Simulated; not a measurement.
# Be (hcp): bands and what follows from them

What do the bands of Be (hcp) imply? The runs give the Fermi surface and transport coefficients. The run doesn't test whether this is the element's stable form.

Method: DFT PBE, scalar-relativistic, plane waves, PAW.

6 further runs of the same task are left out: 6 set aside as unsound or not needed.

## (1) The starting structure

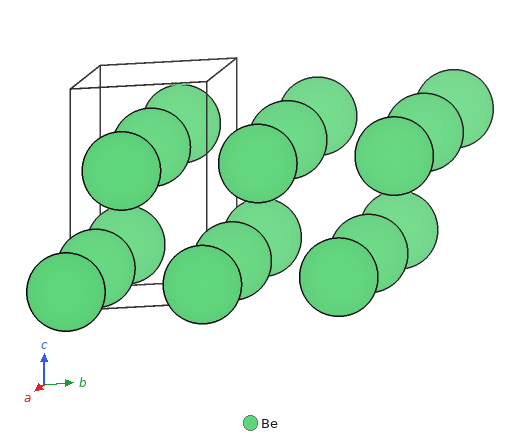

The starting structure, seen slightly off an axis (beryllium green). 3×3×1 cells are drawn.

Coordinates:

```
Be
1.0
     2.29000    0.00000    0.00000
    -1.14500    1.98320    0.00000
     0.00000    0.00000    3.58843
Be
2
Direct
  0.33333 0.66667 0.75000
  0.66667 0.33333 0.25000
```

The cell is the measured one, not relaxed. An earlier run on this cell at PBE gave -3.47 GPa at 8.148 Å³/atom (16×16×10 mesh), no gap. The cell is stretched at this level.

## (2) Bands on a fine mesh, Fermi surface

Input file input.yaml:

```yaml
crystal:
  lattice:
    - [2.2899981114, 0.0, 0.0]
    - [-1.1449990557, 1.9831965391, 0.0]
    - [0.0, 0.0, 3.5884270405]
  atoms:
    - { symbol: Be, position: [0.3333333333, 0.6666666667, 0.75] }
    - { symbol: Be, position: [0.6666666667, 0.3333333333, 0.25] }
basis:
  ecutwfc: 420
  ecutrho_ratio: 4
kpoints:
  mp_grid: { grid: [16, 16, 10] }
hamiltonian:
  xc: pbe
scf:
  occupations: { method: gaussian, width: 0.05 }
output:
  forces: true
  stress: true
  eigenvalues: true
  eigenstates:
    nscf_kmesh: { grid: [30, 30, 16] }
    de_dk: true
    e_range: [-2.5, 2.5]
  write_density: true
  write_potential: true
  elf: true
  volumetric_format: npy
```

Started as:

```
$ dft run input.yaml --threads 4 --pin off --max-ram 9216MiB --backend cpu --events-out ev --progress --plain --runs-dir out
```

The program printed:

```text
Warning: RAYON_NUM_THREADS=4 ignored (pool sized by the plan → 4); use --threads N
Engine: dft, aarch64-unknown-linux-gnu
Pseudopotentials: kind: paw
Pseudopotential: Be, paw, valence charge 2, recommended cutoff 420 eV (normal), Be.paw
Functional definition: PBE
  parameter kappa = 0.804
  parameter beta = 0.06672455060314922
  exchange = pbe_x(kappa = kappa, mu = beta*pi^2/3)
  correlation = pbe_c(beta = beta)
Crystal: 2 atoms, lattice volume = 16.297 Å³
Basis set: ecut = 420 eV, 311 PW (Γ), exchange–correlation on 32×32×48 points (8 copies of the dense FFT grid, shifted against one another)
Bands: 6, of which v1, the nominal top of the filled ones, is band 2 counted from 1 (1 counted from 0)
Symmetry: 24 space group operations
Space group: P63/mmc (ITA 194), of the structure as read, at distance tolerance 2.5e-5 Å
k-points: 180 of 2560
Non-local potential: Be, projectors of the file, l = 0: 2, l = 1: 2, l = 2: 1
PAW form: soft (Blöchl's): semilocal exchange-correlation on the pseudo side does not see the compensation charge
PAW one-centre angular grid: Be, 110 points (default); XC on 64 Gauss nodes
Initial density: superposition of atomic densities (neutral atoms: chi_scale 0, normalization atom), corrected by the library's trained network
Initial wavefunctions: pseudopotential atomic-orbital guess
Functional: x = pbe(κ = 0.804, μ = 0.2195149727645171), c = pbe(β = 0.06672455060314922)
SCF iter   1: F=—  HF=-185.527067 eV  |F-HF|=—  |Δ(HF+E_count)|=         —  Δρ=9.81e-4  dr2=1.06e-4  ethr=1.77e-3  ⟨swp⟩=5.4  Hψ=9743  notcnv=0
preconditioner: auto → none  [metal: Δε(μ)=0.028 eV  Ē_g=12.611 eV  σ=0.050 eV  W_gap=0.31  n_scr=2 (ndim 8)  ℏωp=18.4 eV  f_vac=0.000  D(μ)=0.20/eV (n_scr^D=0)  sad-step TF]
SCF iter   2: F=—  HF=-185.527081 eV  |F-HF|=—  |Δ(HF+E_count)|=   1.43e-5  Δρ=6.10e-4  dr2=4.29e-5  ethr=2.66e-6  ⟨swp⟩=1.4  Hψ=2598  notcnv=0
SCF iter   3: F=—  HF=-185.527151 eV  |F-HF|=—  |Δ(HF+E_count)|=   7.03e-5  Δρ=2.21e-5  dr2=4.02e-8  ethr=1.07e-6  ⟨swp⟩=1.0  Hψ=1078  notcnv=0
SCF iter   4: F=—  HF=-185.527151 eV  |F-HF|=—  |Δ(HF+E_count)|=   9.28e-8  Δρ=4.10e-6  dr2=2.20e-9  ethr=1.01e-9  ⟨swp⟩=2.1  Hψ=1423  notcnv=0
SCF iter   5: F=—  HF=-185.527151 eV  |F-HF|=—  |Δ(HF+E_count)|=  3.80e-10  Δρ=5.65e-7  dr2=3.26e-11  ethr=5.49e-11  ⟨swp⟩=1.0  Hψ=1078  notcnv=0
SCF iter   6: F=-185.527151 eV  HF=-185.527151 eV  |F-HF|=5.68e-14  |Δ(HF+E_count)|=  1.17e-12  Δρ=3.04e-8  dr2=9.93e-14  ethr=1.00e-12  ⟨swp⟩=4.0  Hψ=2727  notcnv=0
SCF 1 converged in 6 iterations: F = -185.527151 eV  dr2 = 9.93e-14
NSCF: frozen V_eff on 819 k-points
SCF converged after 6 iterations
Free energy (F): -185.527151 eV
Harris-Foulkes:  -185.527151 eV  (|F-HF|=5.68e-14)
Internal energy: -185.526908 eV  (E = F + TS)
E sigma→0 (E₀):  -185.527030 eV
Entropy (-TS):   -0.000243 eV (-0.121 meV/atom)
Fermi energy:    7.822841 eV
--- Per-component energies (eV) ---
  E_band       = 11.514151
  E_kinetic    = 41.273799
  E_local      = 5.415588  (includes V_loc(G=0)·N_el)
  E_nonlocal   = 8.761572
  E_hartree    = 0.080653
  E_xc         = -39.313216
  E_vxc        = -41.288651  (∫ρ·V_xc dr)
  E_paw        = -119.096658  (= ΣΔE_a)
  E_vpaw       = -2.809460  (= ΣTr[D̂ρ^β])
  E_aug_tail   = -0.000001  (compensation charges beyond the density's cutoff)
  E_ewald      = -82.648643
  E_smearing   = -0.000243  (= −TS)
  E_closure    = 0.000000  (closes the sum)
  Σ components = -185.527151   (vs F -185.527151, Δ=0.00e0)
--- Forces (eV/Å), atoms counted from 1 ---
  atom   1  Be     0.00000000     0.00000000     0.00000000
  atom   2  Be     0.00000000    -0.00000000     0.00000000
  max |Σ_I F_I| component: 3.70e-17 eV/Å
--- Stress (GPa, compression-positive) ---
       -3.562656      -0.000000       0.000000
       -0.000000      -3.562656       0.000000
        0.000000       0.000000      -3.270269
  P = ⅓ Tr σ = -3.4652 GPa (-34.652 kbar)
--- Band table (eV; the first three rows and the last of 180) ---
  k-point 0: bands = ["-3.3340", "3.5578", "8.9427", "23.3666", "23.3666", "26.1856"]
  k-point 1: bands = ["-3.2478", "3.0503", "9.6491", "23.4444", "23.4444", "26.1575"]
  k-point 2: bands = ["-2.9891", "1.9799", "11.3129", "23.6726", "23.6726", "26.0535"]
  k-point 179: bands = ["6.3731", "6.3731", "8.5740", "8.5740", "13.9730", "13.9730"]
--- Fermi surface from the table of eigenstates, both spin states counted (twice the sheets' area in a run without spin) ---
  How far the three rows differ hints at the mesh's error and does not bound it.
  reading                E - E_F (eV)   area (Å⁻²)  resistivity times mean free path along x, y, z (Ω·m²), under one mean free path over the surface
  by tetrahedra                0.0194       14.861  1.8512e-15  1.8512e-15  2.6458e-15
  by the states' slopes  not read: the table lacks a row of a band that the level cuts (widen output.eigenstates.e_range, raise output.eigenstates.top_band)
  on every second point       -0.0207       10.498  2.5224e-15  2.5224e-15  4.2138e-15
```

Wall time 1.8 s (4 threads of Arm Neoverse V1, shared host); peak memory 0.29 GiB.

In short: volume 8.148 Å³/atom, pressure -3.47 GPa, metallic.

Bands that cross the Fermi level on the 30×30×16 mesh (edges cut at 2.5 eV from it):

```tsv
spin	band	lowest (eV)	highest (eV)
both	2	-2.49	1.08
both	3	-1.07	2.50
```

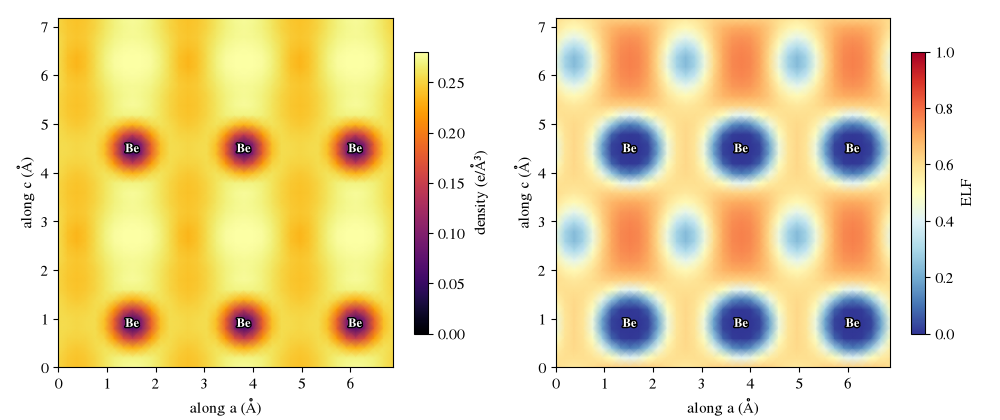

Density (left) and ELF (right) in a lattice plane of the grid's cell (edges 2.29 and 3.59 Å, at 0.333 of the third edge), which holds Be. Only atoms in the plane are labelled. Both are smooth fields of the valence electrons: close to the nuclei they are not physical.

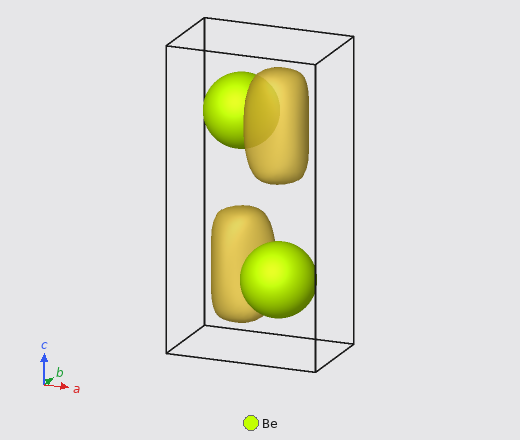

Surface of ELF = 0.71, drawn in one cell.

Maxima of ELF outside the ion cores: 0.77 between the atoms, 1.3 Å from Be.

## (3) States of the whole zone by energy, transport at constant relaxation time

input.yaml: that of step 2 with these lines changed.

```diff
@@ -21,9 +21,2 @@
   eigenvalues: true
-  eigenstates:
-    nscf_kmesh: { grid: [30, 30, 16] }
-    de_dk: true
-    e_range: [-2.5, 2.5]
-  write_density: true
-  write_potential: true
-  elf: true
-  volumetric_format: npy
+  states_by_energy: { minimum_broadening: 0.025 }
```

Started as:

```
$ dft run input.yaml --threads 4 --pin off --max-ram 9216MiB --backend cpu --events-out ev --progress --plain --runs-dir out
```

The program printed, cut to the lines that bear on the results:

```text
Warning: RAYON_NUM_THREADS=4 ignored (pool sized by the plan → 4); use --threads N
[...]
Pseudopotentials: kind: paw
Pseudopotential: Be, paw, valence charge 2, recommended cutoff 420 eV (normal), Be.paw
Functional definition: PBE
[...]
Crystal: 2 atoms, lattice volume = 16.297 Å³
Basis set: ecut = 420 eV, 311 PW (Γ), exchange–correlation on 32×32×48 points (8 copies of the dense FFT grid, shifted against one another)
Bands: 6, of which v1, the nominal top of the filled ones, is band 2 counted from 1 (1 counted from 0)
Symmetry: 24 space group operations
Space group: P63/mmc (ITA 194), of the structure as read, at distance tolerance 2.5e-5 Å
k-points: 180 of 2560
[...]
SCF iter   1: F=—  HF=-185.527067 eV  |F-HF|=—  |Δ(HF+E_count)|=         —  Δρ=9.81e-4  dr2=1.06e-4  ethr=1.77e-3  ⟨swp⟩=5.4  Hψ=9743  notcnv=0
[...]
SCF iter   6: F=-185.527151 eV  HF=-185.527151 eV  |F-HF|=1.14e-13  |Δ(HF+E_count)|=  1.28e-12  Δρ=3.06e-8  dr2=1.03e-13  ethr=1.00e-12  ⟨swp⟩=1.0  Hψ=2719  notcnv=0
[...]
NSCF: frozen V_eff on 8 k-points
SCF converged after 6 iterations
Free energy (F): -185.527151 eV
[...]
E sigma→0 (E₀):  -185.527030 eV
Entropy (-TS):   -0.000243 eV (-0.121 meV/atom)
Fermi energy:    7.822841 eV
[...]
--- Forces (eV/Å), atoms counted from 1 ---
  atom   1  Be    -0.00000000     0.00000000     0.00000000
  atom   2  Be     0.00000000    -0.00000000     0.00000000
[...]
--- Stress (GPa, compression-positive) ---
       -3.562656      -0.000000       0.000000
       -0.000000      -3.562656       0.000000
        0.000000       0.000000      -3.270270
  P = ⅓ Tr σ = -3.4652 GPa (-34.652 kbar)
--- Band table (eV; the first three rows and the last of 180) ---
  k-point 0: bands = ["-3.3340", "3.5578", "8.9427", "23.3666", "23.3666", "26.1856"]
[...]
```

Wall time 17 s (4 threads of Arm Neoverse V1, shared host); peak memory 0.57 GiB.

This gives: volume 8.148 Å³/atom, pressure -3.47 GPa, no gap.

A script then sums the file of states by energy over Fermi windows, for rigid-band transport at a constant relaxation time τ. Negative carriers are holes, and the chemical potential counts from the run's Fermi level:

```tsv
T (K)	electrons added (10¹⁹ cm⁻³)	chemical potential (eV)	σ/τ xx (10²⁰/Ω m s)	Seebeck xx (μV/K)	Seebeck zz (μV/K)	Lorenz xx (10⁻⁸ V²/K²)
300	0	0.048	7.6	3	10	2.45
300	1	0.050	7.6	3	10	2.45
300	-1	0.047	7.61	3	10	2.44
300	10	0.061	7.57	3	11	2.45
300	-10	0.036	7.64	3	10	2.44
300	100	0.178	7.29	2	10	2.46
300	-100	-0.071	7.93	2	9	2.44
600	0	0.050	7.61	5	20	2.46
600	1	0.052	7.6	5	20	2.46
600	-1	0.049	7.61	5	20	2.46
600	10	0.063	7.57	5	20	2.46
600	-10	0.038	7.64	5	20	2.46
600	100	0.180	7.33	3	18	2.49
600	-100	-0.069	7.92	5	18	2.44
900	0	0.054	7.62	6	28	2.49
900	1	0.055	7.62	6	28	2.49
900	-1	0.053	7.62	6	28	2.49
900	10	0.066	7.59	6	28	2.49
900	-10	0.041	7.65	6	28	2.49
900	100	0.182	7.38	4	25	2.53
900	-100	-0.066	7.91	7	26	2.46
```

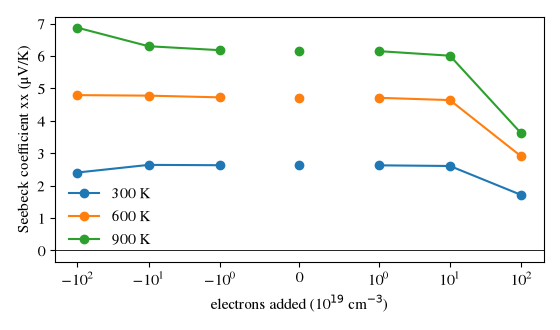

Seebeck coefficient against doping.

## (4) What came out

```
                               quantity                                            value
       Fermi-surface area, spins summed                                        14.86 Å⁻²
resistivity × mean free path, xx and zz                          1.85, 2.65 × 10⁻¹⁵ Ω m²
                  largest S²σ/τ along x  at 900 K with 100 × 10¹⁹ cm⁻³ holes, S = 7 μV/K
```

**Reading.** On the fine mesh the Fermi surface has sheets from 2 bands. The area isn't converged in the mesh. Among the cases computed, S²σ/τ along x is largest at 900 K for hole doping of 100 × 10¹⁹ cm⁻³. That is the edge of the range tried, not a located peak.
